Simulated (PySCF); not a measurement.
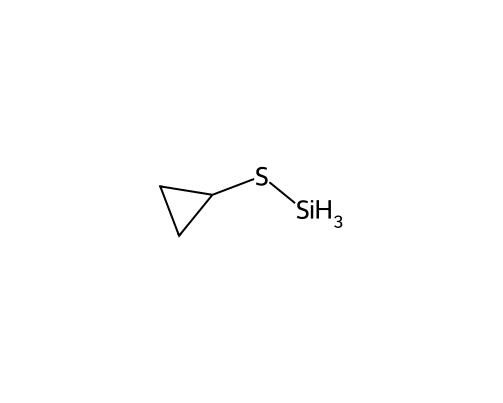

Computed geometry: GFN2-xTB optimisation. No frequency run is at hand to confirm it as a minimum. Properties computed with CAM-B3LYP/def2-SVPD, gas phase (PySCF 2.14.0). Excitations: vertical, linear response.

> Estimate the brightest of the 8 lowest singlets.

7.54 eV.

> What is the dipole moment?

1.62 D.

> Estimate the HOMO energy (Kohn–Sham orbital).

−8.09 eV.

> Estimate the lowest vertical singlet excitation.

5.76 eV.

The geometry is semi-empirical. Around Si such bond lengths and angles can be off by a tenth of an ångström or more and by several degrees, and values that hang on the shape move with them.

The TDDFT CAM-B3LYP/def2-SVPD run behind this (13 atoms in its input) took 23 s of wall time on one thread (processor not recorded).
